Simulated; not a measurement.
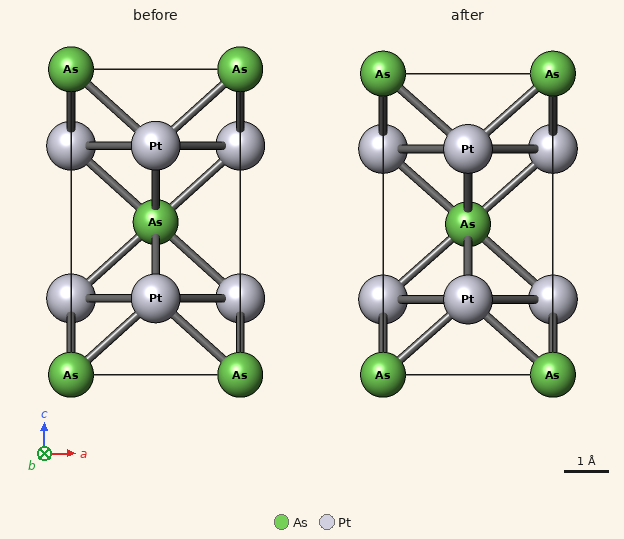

The structure of solid AsPt2 (built on the tetragonal zirconia_137 type) before (left) and after (right) a relaxation, at one scale.

A ball-and-stick model of the conventional cell (2 times the calculation's cell), seen along the b axis. Lengths and directions refer to the drawn axes.

Level of theory: DFT PBE, scalar-relativistic, plane waves, PAW; settings changed.

Input file:
```yaml
crystal:
  lattice:
    - [-1.9510940234, 1.9510940234, 3.522966282]
    - [1.9510940234, -1.9510940234, 3.522966282]
    - [1.9510940234, 1.9510940234, -3.522966282]
  atoms:
    - { symbol: As, position: [0.0, 0.0, 0.0] }
    - { symbol: Pt, position: [0.75, 0.25, 0.5] }
    - { symbol: Pt, position: [0.25, 0.75, 0.5] }
basis:
  ecutwfc: 420
  ecutrho_ratio: 12
kpoints:
  mp_grid: { grid: [16, 16, 16] }
hamiltonian:
  xc: pbe
scf:
  occupations: { method: gaussian, width: 0.1 }
  lower_state_search: "off"
output:
  forces: true
  eigenvalues: true
  stress: true
relax:
  adjacent_minimum: "off"
  f_tol: 0.01
  max_steps: 80
  cell: { stress_tol: 0.05 }
```

Run as
```bash
dft run input.yaml --threads 1 --pin off --max-ram 2560MiB --backend cpu --events-out ev --progress --plain --runs-dir out
```

> Describe what moved and what it gained.

After 3 accepted moves (4 points after the start) the energy has fallen by 1.4 meV per atom. All forces vanish by symmetry, so only the cell relaxes. Pressure: −0.54 GPa at the start and 0.00 GPa at the end. At 1 point the geometry stayed and the basis and grid were re-selected for the new cell (energy shift of less than 0.05 meV per atom at most each time). No atom moves by more than 0.005 Å relative to the cell. The drawn cell changes as follows: a = b 3.902 → 3.919 Å (+0.4 %), c 7.046 → 6.946 Å (−1.4 %); the volume changes by −0.6 %. Near-neighbour distances that change, for instance: Pt2–Pt3 2.759 → 2.771 Å, As1–Pt2 2.629 → 2.618 Å. The space group stays I4/mmm (No. 139).

Timing: the run behind this (3 atoms in its input) needed 61 s on one thread of Intel Xeon 6975P-C (Granite Rapids), with a peak memory of 0.85 GiB. The host was shared, so the time is rough. The program was a development build.
